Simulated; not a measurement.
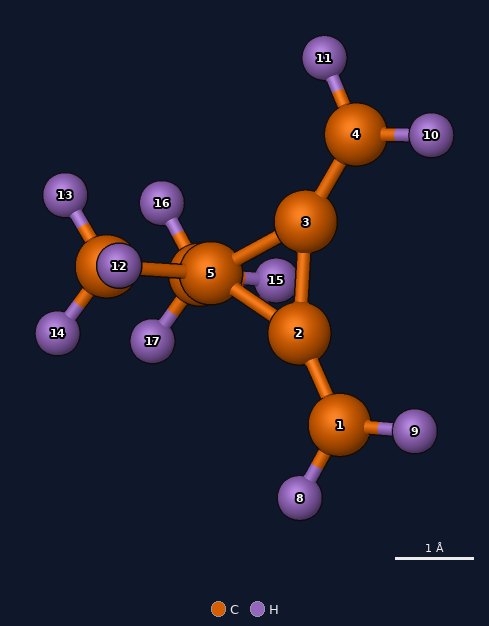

The starting structure (ball-and-stick view, seen at a tilt; atoms are numbered from 1 in the order of the input).

# Molecular dynamics, with input and output: C7H10 (part 1 of 3)

C7H10, computed with RKS PBE0/STO-3G.

It belongs to a series of runs on one base structure; here: dynamics from the start. Figures and captions count atoms from 1; the log counts them from 0 in places.

**The input**
```yaml
crystal:
  periodic: [false, false, false]
  atoms:
    - { symbol: C, position_ang: [-0.434641, -2.015876, 1.271284] }
    - { symbol: C, position_ang: [-0.211403, -1.041452, 0.398261] }
    - { symbol: C, position_ang: [-0.057465, -0.592474, -0.962977] }
    - { symbol: C, position_ang: [-0.033908, -0.849888, -2.264863] }
    - { symbol: C, position_ang: [0.068863, 0.427197, 0.151201] }
    - { symbol: C, position_ang: [1.465532, 0.981704, 0.492316] }
    - { symbol: C, position_ang: [-1.073625, 1.440713, 0.35611] }
    - { symbol: H, position_ang: [-0.456944, -1.831266, 2.350677] }
    - { symbol: H, position_ang: [-0.606591, -3.0489, 0.949554] }
    - { symbol: H, position_ang: [-0.197595, -1.860531, -2.654692] }
    - { symbol: H, position_ang: [0.150611, -0.065447, -3.00676] }
    - { symbol: H, position_ang: [2.237744, 0.219973, 0.328225] }
    - { symbol: H, position_ang: [1.691541, 1.852787, -0.137948] }
    - { symbol: H, position_ang: [1.500753, 1.297145, 1.544161] }
    - { symbol: H, position_ang: [-2.043164, 0.989833, 0.111176] }
    - { symbol: H, position_ang: [-0.921823, 2.318384, -0.28705] }
    - { symbol: H, position_ang: [-1.096886, 1.777698, 1.401424] }
basis:
  gaussian: { orbitals: STO-3G }
hamiltonian:
  xc: pbe0
md:
  timestep: 0.5
  n_steps: 241
  ensemble: nvt_langevin
  temperature: 300.0
  initial_velocities: maxwell_boltzmann
  seed: 14546
  friction: 0.005
  temperature_schedule:
    - { n_steps: 59, end_temperature: 300.0 }
    - { n_steps: 181, end_temperature: 900.0 }
```

Run on 1 thread of Arm Neoverse N1, 16 GiB of memory available, shared host.

Run as:
```bash
dft run input.yaml --threads 1 --pin off --max-ram 2048MiB --backend cpu --events-out ev --progress --plain --runs-dir out
```

**Log**
```
Engine: dft, aarch64-unknown-linux-gnu
Functional definition: PBE0
  parameter a = 0.25
  parameter kappa = 0.804
  parameter beta = 0.06672455060314922
  exchange = (1 - a)*pbe_x(kappa = kappa, mu = beta*pi^2/3) + a*exact_x
  correlation = pbe_c(beta = beta)
680 factors; integrals over basis functions are off by at most 1.4e-5 eV
mean field evaluation 1: about -7321.3074 eV, gradient 8.2e0 eV
mean field evaluation 2: about -7321.3651 eV, gradient 8.0e0 eV
mean field evaluation 4: about -7321.5426 eV, gradient 1.1e0 eV
mean field evaluation 8: about -7321.3878 eV, gradient 1.6e-2 eV
mean field -7321.38776844 eV, -269.0560378752 hartree, gradient 3.9e-5 eV, S^2 0.000000; 0 other end points of the search recorded, 0 dependent functions left out
the calculation of the forces begins
reference -7321.38779217 eV, -269.0560387475 hartree; 26, 26 occupied and 19, 19 virtual orbitals, 680 factors
md step     0: t =     0.00 fs  T =   282.4 K (target 300.0 K)  F+E_penalty+E_count = -7321.38776844 eV  E_kin = 0.620448 eV  (22 SCF iters)
these checks for a lower state are left out or cut short: starts, cluster_reference, orbital_swaps, neighbouring_geometries, increment
680 factors; integrals over basis functions are off by at most 1.4e-5 eV
mean field evaluation 16: about -7321.3758 eV, gradient 2.4e-1 eV
mean field -7321.37610039 eV, -269.0556090824 hartree, gradient 1.7e-5 eV, S^2 0.000000; 0 other end points of the search recorded, 0 dependent functions left out
the calculation of the forces begins
reference -7321.37612414 eV, -269.0556099551 hartree; 26, 26 occupied and 19, 19 virtual orbitals, 680 factors
md step     1: t =     0.50 fs  T =   282.3 K (target 300.0 K)  F+E_penalty+E_count = -7321.37610039 eV  E_kin = 0.620284 eV  (26 SCF iters)
[... from here on the SCF iterations and repeated set-up lines of each step are left out, up to the last step ...]
md step     2: t =     1.00 fs  T =   272.1 K (target 300.0 K)  F+E_penalty+E_count = -7321.34326373 eV  E_kin = 0.597809 eV  (26 SCF iters)
md step     3: t =     1.50 fs  T =   257.3 K (target 300.0 K)  F+E_penalty+E_count = -7321.29520097 eV  E_kin = 0.565325 eV  (26 SCF iters)
md step     4: t =     2.00 fs  T =   244.1 K (target 300.0 K)  F+E_penalty+E_count = -7321.24031687 eV  E_kin = 0.536449 eV  (26 SCF iters)
md step     5: t =     2.50 fs  T =   223.4 K (target 300.0 K)  F+E_penalty+E_count = -7321.18831586 eV  E_kin = 0.490901 eV  (26 SCF iters)
md step     6: t =     3.00 fs  T =   205.0 K (target 300.0 K)  F+E_penalty+E_count = -7321.14704867 eV  E_kin = 0.450450 eV  (26 SCF iters)
md step     7: t =     3.50 fs  T =   193.3 K (target 300.0 K)  F+E_penalty+E_count = -7321.11806391 eV  E_kin = 0.424782 eV  (26 SCF iters)
md step     8: t =     4.00 fs  T =   185.2 K (target 300.0 K)  F+E_penalty+E_count = -7321.09949298 eV  E_kin = 0.407020 eV  (26 SCF iters)
md step     9: t =     4.50 fs  T =   181.8 K (target 300.0 K)  F+E_penalty+E_count = -7321.08867616 eV  E_kin = 0.399588 eV  (26 SCF iters)
md step    10: t =     5.00 fs  T =   180.7 K (target 300.0 K)  F+E_penalty+E_count = -7321.08092524 eV  E_kin = 0.397042 eV  (26 SCF iters)
md step    11: t =     5.50 fs  T =   177.4 K (target 300.0 K)  F+E_penalty+E_count = -7321.07298005 eV  E_kin = 0.389779 eV  (26 SCF iters)
md step    12: t =     6.00 fs  T =   169.6 K (target 300.0 K)  F+E_penalty+E_count = -7321.06582679 eV  E_kin = 0.372594 eV  (27 SCF iters)
md step    13: t =     6.50 fs  T =   177.6 K (target 300.0 K)  F+E_penalty+E_count = -7321.06354864 eV  E_kin = 0.390339 eV  (27 SCF iters)
md step    14: t =     7.00 fs  T =   177.8 K (target 300.0 K)  F+E_penalty+E_count = -7321.07162559 eV  E_kin = 0.390759 eV  (27 SCF iters)
md step    15: t =     7.50 fs  T =   191.3 K (target 300.0 K)  F+E_penalty+E_count = -7321.09443369 eV  E_kin = 0.420349 eV  (27 SCF iters)
md step    16: t =     8.00 fs  T =   207.1 K (target 300.0 K)  F+E_penalty+E_count = -7321.12962861 eV  E_kin = 0.455016 eV  (24 SCF iters)
md step    17: t =     8.50 fs  T =   231.5 K (target 300.0 K)  F+E_penalty+E_count = -7321.17027815 eV  E_kin = 0.508720 eV  (28 SCF iters)
md step    18: t =     9.00 fs  T =   244.1 K (target 300.0 K)  F+E_penalty+E_count = -7321.20661748 eV  E_kin = 0.536383 eV  (28 SCF iters)
md step    19: t =     9.50 fs  T =   256.9 K (target 300.0 K)  F+E_penalty+E_count = -7321.22894573 eV  E_kin = 0.564527 eV  (28 SCF iters)
md step    20: t =    10.00 fs  T =   266.0 K (target 300.0 K)  F+E_penalty+E_count = -7321.23014007 eV  E_kin = 0.584567 eV  (28 SCF iters)
md step    21: t =    10.50 fs  T =   255.4 K (target 300.0 K)  F+E_penalty+E_count = -7321.20949647 eV  E_kin = 0.561206 eV  (28 SCF iters)
md step    22: t =    11.00 fs  T =   244.3 K (target 300.0 K)  F+E_penalty+E_count = -7321.17179534 eV  E_kin = 0.536761 eV  (28 SCF iters)
md step    23: t =    11.50 fs  T =   218.6 K (target 300.0 K)  F+E_penalty+E_count = -7321.12586697 eV  E_kin = 0.480375 eV  (28 SCF iters)
md step    24: t =    12.00 fs  T =   196.3 K (target 300.0 K)  F+E_penalty+E_count = -7321.08220170 eV  E_kin = 0.431455 eV  (27 SCF iters)
md step    25: t =    12.50 fs  T =   178.2 K (target 300.0 K)  F+E_penalty+E_count = -7321.04649754 eV  E_kin = 0.391615 eV  (26 SCF iters)
md step    26: t =    13.00 fs  T =   170.3 K (target 300.0 K)  F+E_penalty+E_count = -7321.02337745 eV  E_kin = 0.374190 eV  (26 SCF iters)
md step    27: t =    13.50 fs  T =   169.6 K (target 300.0 K)  F+E_penalty+E_count = -7321.01385633 eV  E_kin = 0.372654 eV  (27 SCF iters)
md step    28: t =    14.00 fs  T =   167.6 K (target 300.0 K)  F+E_penalty+E_count = -7321.01092514 eV  E_kin = 0.368343 eV  (27 SCF iters)
md step    29: t =    14.50 fs  T =   166.5 K (target 300.0 K)  F+E_penalty+E_count = -7321.01061680 eV  E_kin = 0.365871 eV  (27 SCF iters)
md step    30: t =    15.00 fs  T =   169.8 K (target 300.0 K)  F+E_penalty+E_count = -7321.01182234 eV  E_kin = 0.373119 eV  (27 SCF iters)
md step    31: t =    15.50 fs  T =   171.7 K (target 300.0 K)  F+E_penalty+E_count = -7321.01323484 eV  E_kin = 0.377371 eV  (27 SCF iters)
md step    32: t =    16.00 fs  T =   178.3 K (target 300.0 K)  F+E_penalty+E_count = -7321.01492236 eV  E_kin = 0.391883 eV  (27 SCF iters)
md step    33: t =    16.50 fs  T =   176.1 K (target 300.0 K)  F+E_penalty+E_count = -7321.01753907 eV  E_kin = 0.386957 eV  (27 SCF iters)
md step    34: t =    17.00 fs  T =   183.0 K (target 300.0 K)  F+E_penalty+E_count = -7321.02459891 eV  E_kin = 0.402157 eV  (24 SCF iters)
md step    35: t =    17.50 fs  T =   191.4 K (target 300.0 K)  F+E_penalty+E_count = -7321.03994857 eV  E_kin = 0.420498 eV  (26 SCF iters)
md step    36: t =    18.00 fs  T =   209.9 K (target 300.0 K)  F+E_penalty+E_count = -7321.06212552 eV  E_kin = 0.461319 eV  (26 SCF iters)
md step    37: t =    18.50 fs  T =   231.5 K (target 300.0 K)  F+E_penalty+E_count = -7321.08622629 eV  E_kin = 0.508763 eV  (26 SCF iters)
md step    38: t =    19.00 fs  T =   242.8 K (target 300.0 K)  F+E_penalty+E_count = -7321.10555303 eV  E_kin = 0.533461 eV  (26 SCF iters)
md step    39: t =    19.50 fs  T =   254.8 K (target 300.0 K)  F+E_penalty+E_count = -7321.11444902 eV  E_kin = 0.559826 eV  (27 SCF iters)
md step    40: t =    20.00 fs  T =   250.6 K (target 300.0 K)  F+E_penalty+E_count = -7321.11071863 eV  E_kin = 0.550623 eV  (27 SCF iters)
md step    41: t =    20.50 fs  T =   249.5 K (target 300.0 K)  F+E_penalty+E_count = -7321.09555116 eV  E_kin = 0.548331 eV  (27 SCF iters)
md step    42: t =    21.00 fs  T =   235.1 K (target 300.0 K)  F+E_penalty+E_count = -7321.06854471 eV  E_kin = 0.516701 eV  (27 SCF iters)
md step    43: t =    21.50 fs  T =   215.5 K (target 300.0 K)  F+E_penalty+E_count = -7321.03324554 eV  E_kin = 0.473448 eV  (27 SCF iters)
md step    44: t =    22.00 fs  T =   185.1 K (target 300.0 K)  F+E_penalty+E_count = -7320.99648444 eV  E_kin = 0.406697 eV  (27 SCF iters)
md step    45: t =    22.50 fs  T =   165.3 K (target 300.0 K)  F+E_penalty+E_count = -7320.96478719 eV  E_kin = 0.363140 eV  (26 SCF iters)
md step    46: t =    23.00 fs  T =   152.4 K (target 300.0 K)  F+E_penalty+E_count = -7320.94027093 eV  E_kin = 0.334882 eV  (26 SCF iters)
md step    47: t =    23.50 fs  T =   147.0 K (target 300.0 K)  F+E_penalty+E_count = -7320.92382394 eV  E_kin = 0.323112 eV  (27 SCF iters)
md step    48: t =    24.00 fs  T =   145.5 K (target 300.0 K)  F+E_penalty+E_count = -7320.91577532 eV  E_kin = 0.319806 eV  (26 SCF iters)
md step    49: t =    24.50 fs  T =   151.4 K (target 300.0 K)  F+E_penalty+E_count = -7320.91293524 eV  E_kin = 0.332709 eV  (27 SCF iters)
md step    50: t =    25.00 fs  T =   152.5 K (target 300.0 K)  F+E_penalty+E_count = -7320.91282422 eV  E_kin = 0.335005 eV  (28 SCF iters)
md step    51: t =    25.50 fs  T =   165.0 K (target 300.0 K)  F+E_penalty+E_count = -7320.91605077 eV  E_kin = 0.362505 eV  (28 SCF iters)
md step    52: t =    26.00 fs  T =   166.6 K (target 300.0 K)  F+E_penalty+E_count = -7320.92490210 eV  E_kin = 0.366157 eV  (24 SCF iters)
md step    53: t =    26.50 fs  T =   174.0 K (target 300.0 K)  F+E_penalty+E_count = -7320.93964512 eV  E_kin = 0.382435 eV  (28 SCF iters)
md step    54: t =    27.00 fs  T =   190.5 K (target 300.0 K)  F+E_penalty+E_count = -7320.95961945 eV  E_kin = 0.418702 eV  (27 SCF iters)
md step    55: t =    27.50 fs  T =   208.0 K (target 300.0 K)  F+E_penalty+E_count = -7320.98122359 eV  E_kin = 0.457034 eV  (27 SCF iters)
md step    56: t =    28.00 fs  T =   217.5 K (target 300.0 K)  F+E_penalty+E_count = -7320.99906782 eV  E_kin = 0.477851 eV  (27 SCF iters)
md step    57: t =    28.50 fs  T =   225.8 K (target 300.0 K)  F+E_penalty+E_count = -7321.01056338 eV  E_kin = 0.496177 eV  (26 SCF iters)
md step    58: t =    29.00 fs  T =   231.0 K (target 300.0 K)  F+E_penalty+E_count = -7321.01680468 eV  E_kin = 0.507514 eV  (26 SCF iters)
md step    59: t =    29.50 fs  T =   228.9 K (target 300.0 K)  F+E_penalty+E_count = -7321.02084873 eV  E_kin = 0.502902 eV  (26 SCF iters)
md step    60: t =    30.00 fs  T =   234.6 K (target 301.7 K)  F+E_penalty+E_count = -7321.02216228 eV  E_kin = 0.515421 eV  (26 SCF iters)
md step    61: t =    30.50 fs  T =   232.1 K (target 305.0 K)  F+E_penalty+E_count = -7321.01752312 eV  E_kin = 0.510011 eV  (26 SCF iters)
md step    62: t =    31.00 fs  T =   227.2 K (target 308.3 K)  F+E_penalty+E_count = -7321.00545200 eV  E_kin = 0.499207 eV  (26 SCF iters)
md step    63: t =    31.50 fs  T =   221.6 K (target 311.6 K)  F+E_penalty+E_count = -7320.98502306 eV  E_kin = 0.486902 eV  (26 SCF iters)
md step    64: t =    32.00 fs  T =   206.1 K (target 314.9 K)  F+E_penalty+E_count = -7320.95901913 eV  E_kin = 0.452819 eV  (26 SCF iters)
md step    65: t =    32.50 fs  T =   190.0 K (target 318.2 K)  F+E_penalty+E_count = -7320.93112311 eV  E_kin = 0.417445 eV  (26 SCF iters)
md step    66: t =    33.00 fs  T =   177.5 K (target 321.5 K)  F+E_penalty+E_count = -7320.90465358 eV  E_kin = 0.390005 eV  (26 SCF iters)
md step    67: t =    33.50 fs  T =   160.1 K (target 324.9 K)  F+E_penalty+E_count = -7320.88349489 eV  E_kin = 0.351761 eV  (26 SCF iters)
md step    68: t =    34.00 fs  T =   153.7 K (target 328.2 K)  F+E_penalty+E_count = -7320.86986335 eV  E_kin = 0.337640 eV  (26 SCF iters)
md step    69: t =    34.50 fs  T =   162.0 K (target 331.5 K)  F+E_penalty+E_count = -7320.86630004 eV  E_kin = 0.355973 eV  (26 SCF iters)
md step    70: t =    35.00 fs  T =   163.7 K (target 334.8 K)  F+E_penalty+E_count = -7320.87071517 eV  E_kin = 0.359666 eV  (26 SCF iters)
md step    71: t =    35.50 fs  T =   164.2 K (target 338.1 K)  F+E_penalty+E_count = -7320.88157846 eV  E_kin = 0.360799 eV  (24 SCF iters)
md step    72: t =    36.00 fs  T =   179.0 K (target 341.4 K)  F+E_penalty+E_count = -7320.89696736 eV  E_kin = 0.393409 eV  (26 SCF iters)
md step    73: t =    36.50 fs  T =   189.7 K (target 344.8 K)  F+E_penalty+E_count = -7320.90940357 eV  E_kin = 0.416818 eV  (26 SCF iters)
md step    74: t =    37.00 fs  T =   188.8 K (target 348.1 K)  F+E_penalty+E_count = -7320.91739731 eV  E_kin = 0.414924 eV  (26 SCF iters)
md step    75: t =    37.50 fs  T =   194.4 K (target 351.4 K)  F+E_penalty+E_count = -7320.92177197 eV  E_kin = 0.427129 eV  (26 SCF iters)
md step    76: t =    38.00 fs  T =   197.7 K (target 354.7 K)  F+E_penalty+E_count = -7320.92398045 eV  E_kin = 0.434432 eV  (26 SCF iters)
md step    77: t =    38.50 fs  T =   196.7 K (target 358.0 K)  F+E_penalty+E_count = -7320.92887452 eV  E_kin = 0.432341 eV  (26 SCF iters)
md step    78: t =    39.00 fs  T =   204.4 K (target 361.3 K)  F+E_penalty+E_count = -7320.93926624 eV  E_kin = 0.449170 eV  (26 SCF iters)
md step    79: t =    39.50 fs  T =   202.1 K (target 364.6 K)  F+E_penalty+E_count = -7320.95210317 eV  E_kin = 0.444083 eV  (26 SCF iters)
md step    80: t =    40.00 fs  T =   216.3 K (target 368.0 K)  F+E_penalty+E_count = -7320.96185559 eV  E_kin = 0.475308 eV  (26 SCF iters)
md step    81: t =    40.50 fs  T =   211.9 K (target 371.3 K)  F+E_penalty+E_count = -7320.96239369 eV  E_kin = 0.465602 eV  (27 SCF iters)
md step    82: t =    41.00 fs  T =   204.9 K (target 374.6 K)  F+E_penalty+E_count = -7320.95272071 eV  E_kin = 0.450345 eV  (27 SCF iters)
md step    83: t =    41.50 fs  T =   199.5 K (target 377.9 K)  F+E_penalty+E_count = -7320.93505579 eV  E_kin = 0.438321 eV  (28 SCF iters)
md step    84: t =    42.00 fs  T =   190.3 K (target 381.2 K)  F+E_penalty+E_count = -7320.91419168 eV  E_kin = 0.418095 eV  (28 SCF iters)
md step    85: t =    42.50 fs  T =   178.4 K (target 384.5 K)  F+E_penalty+E_count = -7320.89580825 eV  E_kin = 0.391949 eV  (28 SCF iters)
md step    86: t =    43.00 fs  T =   187.9 K (target 387.8 K)  F+E_penalty+E_count = -7320.88220968 eV  E_kin = 0.412874 eV  (27 SCF iters)
md step    87: t =    43.50 fs  T =   184.5 K (target 391.2 K)  F+E_penalty+E_count = -7320.87581983 eV  E_kin = 0.405489 eV  (28 SCF iters)
md step    88: t =    44.00 fs  T =   188.3 K (target 394.5 K)  F+E_penalty+E_count = -7320.87804756 eV  E_kin = 0.413758 eV  (28 SCF iters)
md step    89: t =    44.50 fs  T =   193.0 K (target 397.8 K)  F+E_penalty+E_count = -7320.88853502 eV  E_kin = 0.424068 eV  (24 SCF iters)
md step    90: t =    45.00 fs  T =   203.3 K (target 401.1 K)  F+E_penalty+E_count = -7320.90697717 eV  E_kin = 0.446642 eV  (27 SCF iters)
md step    91: t =    45.50 fs  T =   217.3 K (target 404.4 K)  F+E_penalty+E_count = -7320.93064038 eV  E_kin = 0.477604 eV  (26 SCF iters)
md step    92: t =    46.00 fs  T =   225.4 K (target 407.7 K)  F+E_penalty+E_count = -7320.95249554 eV  E_kin = 0.495304 eV  (26 SCF iters)
md step    93: t =    46.50 fs  T =   226.8 K (target 411.0 K)  F+E_penalty+E_count = -7320.96450473 eV  E_kin = 0.498377 eV  (26 SCF iters)
md step    94: t =    47.00 fs  T =   225.3 K (target 414.4 K)  F+E_penalty+E_count = -7320.96236871 eV  E_kin = 0.495086 eV  (27 SCF iters)
md step    95: t =    47.50 fs  T =   217.2 K (target 417.7 K)  F+E_penalty+E_count = -7320.94863051 eV  E_kin = 0.477280 eV  (27 SCF iters)
md step    96: t =    48.00 fs  T =   215.3 K (target 421.0 K)  F+E_penalty+E_count = -7320.93361330 eV  E_kin = 0.473140 eV  (26 SCF iters)
md step    97: t =    48.50 fs  T =   210.6 K (target 424.3 K)  F+E_penalty+E_count = -7320.92823993 eV  E_kin = 0.462816 eV  (27 SCF iters)
md step    98: t =    49.00 fs  T =   221.1 K (target 427.6 K)  F+E_penalty+E_count = -7320.94037691 eV  E_kin = 0.485805 eV  (28 SCF iters)
md step    99: t =    49.50 fs  T =   232.1 K (target 430.9 K)  F+E_penalty+E_count = -7320.96479277 eV  E_kin = 0.509998 eV  (27 SCF iters)
md step   100: t =    50.00 fs  T =   237.6 K (target 434.3 K)  F+E_penalty+E_count = -7320.98886511 eV  E_kin = 0.522167 eV  (27 SCF iters)
md step   101: t =    50.50 fs  T =   246.3 K (target 437.6 K)  F+E_penalty+E_count = -7321.00618503 eV  E_kin = 0.541241 eV  (27 SCF iters)
md step   102: t =    51.00 fs  T =   244.6 K (target 440.9 K)  F+E_penalty+E_count = -7321.00968763 eV  E_kin = 0.537418 eV  (27 SCF iters)
```

Cost: the PBE0/STO-3G dynamics run behind this (17 atoms in its input) needed 27 min on one thread of Arm Neoverse N1. The machine was shared with other jobs. The program was a development build.
